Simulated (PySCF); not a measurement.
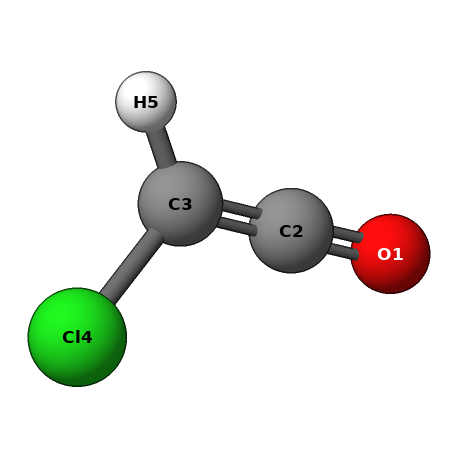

The questions are on isotropic NMR shieldings of the C atoms. The computed structure is the end point of a GFN2-xTB optimisation. No frequency run is at hand to confirm it as a minimum. Properties computed with GIAO PBE0/pcSseg-1 NMR shielding, non-relativistic, gas phase (PySCF 2.14.0).

Give the isotropic NMR shieldings of the C atoms atom by atom.

```tsv
atom	σ (ppm)
C2	−27.8
C3	139.3
```

Run time: the PBE0/pcSseg-1 NMR shielding run behind this (5 atoms in its input) took 3.1 s of wall time on one thread (processor not recorded).
